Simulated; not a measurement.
# States layer by layer in V₂NO₂ MXene monolayer

The density of states of V₂NO₂ MXene monolayer, projected onto the atoms of each layer (PBE-D3(BJ), 18 × 18 k-points in the plane). Symbols along the top name the layers, the dashed line is the Fermi level. The brightest or darkest 1 % of values share one colour.

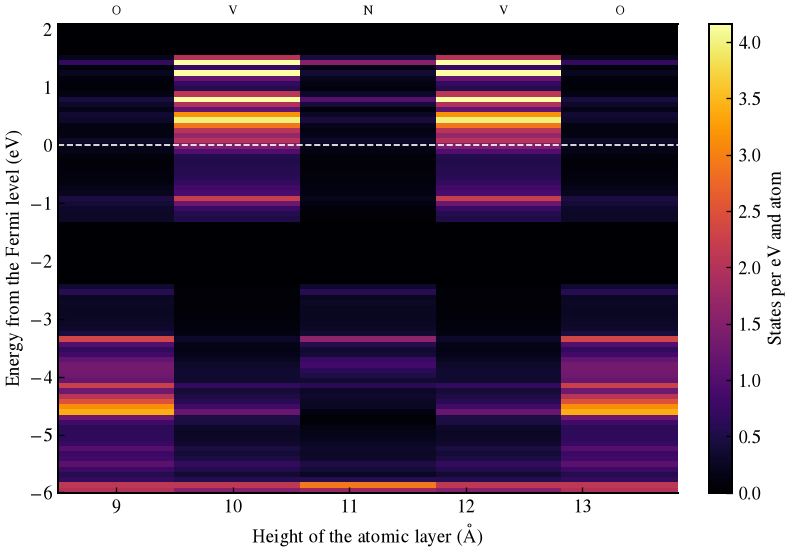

Within 1 eV of the Fermi level the V layers at 10.0 and 12.3 Å have the most states, 1.65 per eV and atom, and the O layers at 9.0 and 13.3 Å the fewest, 0.20. Only some of the empty bands were computed, so the map stops below the last of them and may lack states near its top. The sheet is a model: the run doesn't tell whether it can be made.

The run (SCF, bands and DOS, PBE-D3(BJ), spin-polarised, V2NO2, 5 atoms, k-mesh 18×18×1, cutoff 420 eV) took 55 s on 2 threads of AMD EPYC 9R45 (Zen 5), shared host.
